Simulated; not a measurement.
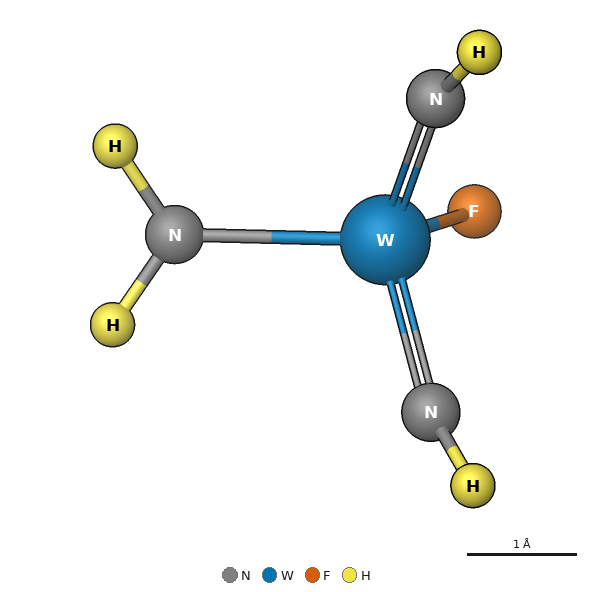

The picture shows the input geometry.

Input:

```yaml
crystal:
  periodic: [false, false, false]
  atoms:
    - {symbol: N, position_ang: [-0.797533, 1.559135, 0.193849]}
    - {symbol: W, position_ang: [0.117695, 0.217667, -0.455410]}
    - {symbol: N, position_ang: [1.749930, 0.122497, 0.165498]}
    - {symbol: N, position_ang: [-0.787550, -1.399181, 0.127573]}
    - {symbol: F, position_ang: [0.177568, 0.360912, -2.331435]}
    - {symbol: H, position_ang: [-0.965936, 2.384152, 0.746696]}
    - {symbol: H, position_ang: [2.552112, 0.400367, 0.707672]}
    - {symbol: H, position_ang: [-0.297525, -2.231979, 0.414680]}
    - {symbol: H, position_ang: [-1.748751, -1.413581, 0.430877]}
basis:
  gaussian: {orbitals: def2-SVP}
hamiltonian: {xc: {name: r2SCAN}, dispersion: d3bj}
md: {timestep: 2 fs, n_steps: 30, ensemble: nvt_nose_hoover, temperature: 700, initial_velocities: maxwell_boltzmann, seed: 627}
```

Command:

```sh
dft run in.yaml --threads 4 --pin off --events-out ev --progress --plain --max-ram 10444MiB
```

Result (its end):

```
mean field -9072.99297657 eV, -333.4263419935 hartree, gradient 2.2e-5 eV, S^2 0.000000; 1 other end points of the search recorded, 0 dependent functions left out
the calculation of the forces begins
reference -9072.99300087 eV, -333.4263428866 hartree; 24, 24 occupied and 84, 84 virtual orbitals, 1203 factors
md step    30: t =    60.00 fs  T =   521.9 K  F+E_penalty+E_count = -9073.04717894 eV  E_kin = 0.472205 eV  conserved = -9072.63208231 eV  (34 SCF iters, 17 dispersion substeps)
Total energy: -9073.04720324 eV, -333.4283347868 hartree
Atom 0 at    -0.762143     1.603188     0.178838 Å, force    -0.244484     0.042231     0.185620 eV/Å
Atom 1 at     0.118608     0.227538    -0.440017 Å, force     1.227893    -0.523132    -2.423158 eV/Å
Atom 2 at     1.765656     0.079850     0.232172 Å, force    -2.291537    -0.440758    -1.396015 eV/Å
Atom 3 at    -0.748957    -1.450799     0.003380 Å, force    -0.048914     0.931153    -0.101098 eV/Å
Atom 4 at     0.101979     0.297445    -2.417964 Å, force     0.208679     0.106874     1.973187 eV/Å
Atom 5 at    -1.004678     2.472669     0.632243 Å, force    -0.071926     0.203497     0.158004 eV/Å
Atom 6 at     2.511906     0.469676     0.736748 Å, force     1.435645     0.671259     1.018260 eV/Å
Atom 7 at    -0.258716    -2.176539     0.463705 Å, force     0.991667    -1.097548     0.487878 eV/Å
Atom 8 at    -1.697107    -1.533146     0.298634 Å, force    -1.207022     0.106424     0.097322 eV/Å
Dipole moment:    -0.159229    -0.087290     0.719309 e Å
```

The calculation finished and met its thresholds.

A run of the calculation behind this (9 atoms in its input) needed 75 s of wall time on 4 threads of Arm Neoverse V1. The host was shared with other jobs. The program was a development build.
